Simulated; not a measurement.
# SnRu4: one candidate of a structure search

The task: take a trial cell of SnRu4 to zero force and stress.

Program: an electronic-structure code. Level of theory: DFT PBE, scalar-relativistic, plane waves, PAW. These are calculated values, not measurements.

## Step 1: The system as given

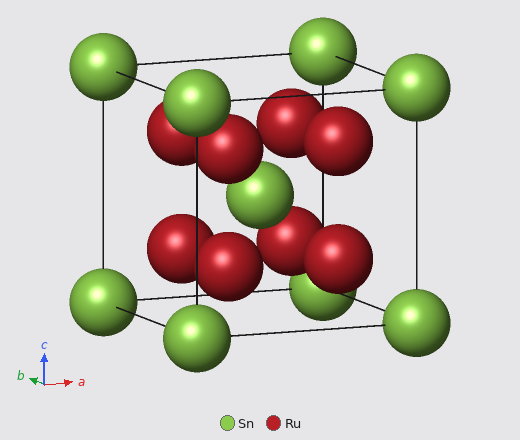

The starting structure, seen slightly off an axis (tin green, ruthenium red). Atoms on the faces are drawn again on the opposite ones. The cell drawn here is the conventional one.

Structure file:

```
CELL_PARAMETERS angstrom
-2.69416 2.69416 2.69416
2.69416 -2.69416 2.69416
2.69416 2.69416 -2.69416
ATOMIC_POSITIONS crystal
Sn 0.00000 0.00000 0.00000
Ru 0.50000 0.50000 0.50000
Ru 0.50000 0.00000 0.00000
Ru 0.00000 0.00000 0.50000
Ru 0.00000 0.50000 0.00000
```

The cell is invented: species swapped into a database cell of Hg4Pt (Im-3m, No. 229), with Ru on the Hg sites and Sn on the Pt sites. Lengths come from tabulated atomic sizes and are only a guess.

## Step 2: The guess as it stands, on a coarse mesh

Input file input.yaml:

```yaml
crystal:
  lattice:
    - [-2.69415793, 2.69415793, 2.69415793]
    - [2.69415793, -2.69415793, 2.69415793]
    - [2.69415793, 2.69415793, -2.69415793]
  atoms:
    - { symbol: Sn, position: [0.0, 0.0, 0.0] }
    - { symbol: Ru, position: [0.5, 0.5, 0.5] }
    - { symbol: Ru, position: [0.5, 0.0, 0.0] }
    - { symbol: Ru, position: [0.0, 0.0, 0.5] }
    - { symbol: Ru, position: [0.0, 0.5, 0.0] }
basis:
  ecutwfc: 420
kpoints:
  mp_grid: { grid: [4, 4, 4] }
hamiltonian:
  xc: pbe
scf:
  occupations: { method: gaussian, width: 0.1 }
  lower_state_search: "off"
output:
  forces: true
  stress: true
  eigenvalues: true
```

On the command line:

```bash
$ dft run input.yaml --threads 1 --pin off --max-ram 2560MiB --backend cpu --events-out ev --progress --plain --runs-dir out
```

Output (excerpt; [...] marks lines left out):

```text
Warning: RAYON_NUM_THREADS=1 ignored (pool sized by the plan → 1); use --threads N
[...]
Pseudopotentials: kind: paw
Pseudopotential: Sn, paw, valence charge 14, recommended cutoff 420 eV (normal), Sn.paw
Pseudopotential: Ru, paw, valence charge 16, recommended cutoff 420 eV (normal), Ru.paw
Functional definition: PBE
[...]
Crystal: 5 atoms, lattice volume = 78.222 Å³
Basis set: ecut = 420 eV, 1505 PW (Γ), exchange–correlation on 64×64×64 points (8 copies of the dense FFT grid, shifted against one another)
Bands: 47, of which v1, the nominal top of the filled ones, is band 39 counted from 1 (38 counted from 0)
Symmetry: 48 space group operations
Space group: Im-3m (ITA 229), of the structure as read, at distance tolerance 4.3e-5 Å
[...]
SCF converged after 7 iterations
Free energy (F): -29528.001045 eV
[...]
E sigma→0 (E₀):  -29527.975588 eV
Entropy (-TS):   -0.050915 eV (-10.183 meV/atom)
Fermi energy:    19.422982 eV
[...]
--- Forces (eV/Å), atoms counted from 1 ---
  atom   1  Sn    -0.00000000     0.00000000     0.00000000
  atom   2  Ru     0.00000000     0.00000000     0.00000000
  atom   3  Ru     0.00000000    -0.00000000     0.00000000
  atom   4  Ru     0.00000000    -0.00000000    -0.00000000
  atom   5  Ru     0.00000000    -0.00000000     0.00000000
[...]
--- Stress (GPa, compression-positive) ---
       53.722385       0.000000      -0.000000
        0.000000      53.722385       0.000000
       -0.000000       0.000000      53.722385
  P = ⅓ Tr σ = 53.7224 GPa (537.224 kbar)
--- Band table (eV; the first three rows and the last of 8) ---
[...]
```

Run time: 4 s. Hardware: 1 thread of AMD EPYC (Zen 3), shared host; peak memory 0.36 GiB.

From the probe: pressure 53.7 GPa, largest force 0.00 eV/Å, gap on this mesh none (metal). A guess like this is first relaxed loosely on the coarse mesh.

(Continued in part 2 of 4.)
